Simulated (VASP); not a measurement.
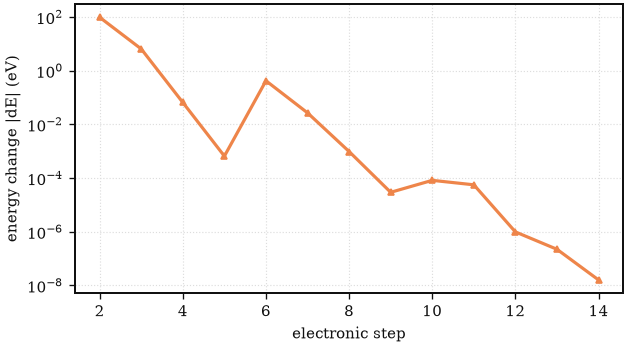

The plot shows the electronic steps of a calculation: energy change |dE|.

ZnS (2 atoms in the cell), run with VASP.

INCAR
```
SIGMA = 0.020000
EDIFF = 1.00e-07
GGA = PE
PREC = Accurate
IBRION = -1
ISIF = 2
ISMEAR = -1
NBANDS = 16
NELM = 120
NSW = 0
LASPH = .TRUE.
LCHARG = .FALSE.
LWAVE = .FALSE.
LREAL = .FALSE.
ENCUT = 600
```

KPOINTS
```
KPOINTS created by Atomic Simulation Environment
0
Gamma
8 8 8
0 0 0
```

POSCAR
```
Zn S
 1.0000000000000000
     0.0000000000000000    2.5863223992000002    2.5863223992000002
     2.5863223992000002    0.0000000000000000    2.5863223992000002
     2.5863223992000002    2.5863223992000002    0.0000000000000000
 Zn  S
   1   1
Cartesian
  0.0000000000000000  0.0000000000000000  0.0000000000000000
  1.2931611996000003  1.2931611996000003  1.2931611996000003
```

Question: How did this run end?

Answer: It converged, after 14 steps. The energy change falls unevenly and jumps up by a factor of two or more twice on the way down, most sharply at step 6 (by about 3 orders of magnitude). The jump at step 6 comes where the charge density, held fixed for the first 5 steps, starts to be updated.

Question: What is the energy change at the start and at the end?

Answer: It starts near 100 and ends near 2 × 10⁻⁸ eV.

Run time: the VASP run behind this (2 atoms in its input) took 28 s of wall time on one MPI rank of Intel Xeon Platinum 8488C. The command was `mpirun -np 1 vasp_std`. The host was shared, so the time is rough.
